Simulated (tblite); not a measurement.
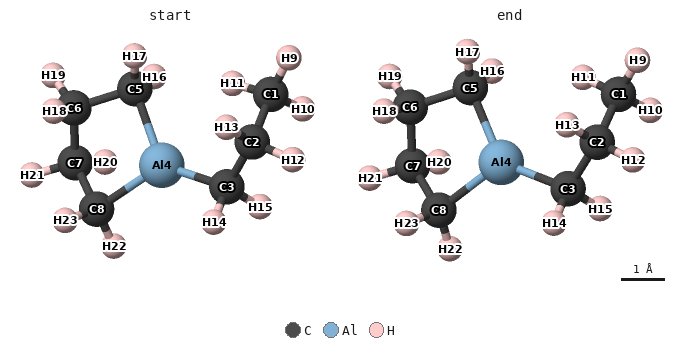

The structure of C₇H₁₅Al before (left) and after (right) a relaxation, at one scale.

Style: ball-and-stick. Shown at a tilt.

Level of theory: GFN2-xTB geometry optimisation, gas phase in tblite 0.8.0. 

Question: What changed between the two?

Answer: The energy falls by 0.665 eV in 63 geometry steps. The largest moves after the best rigid fit, 0.29 Å, are those of H11 and H18. By element the largest moves are H 0.29 Å, C 0.18 Å, Al 0.07 Å. Some distances before and after: C3–Al4 1.934 → 2.002 Å, C2–C3 1.491 → 1.535 Å, C6–C7 1.499 → 1.536 Å, C3–H14 1.135 → 1.101 Å. Among the angles between lasting bonds that change: Al4–C8–H22 108.6° → 119.3°, H16–C5–H17 116.2° → 105.5°, H22–C8–H23 114.4° → 105.4°. Cost: 0.96 s on 1 thread of Arm Neoverse N1, with other jobs on the host.
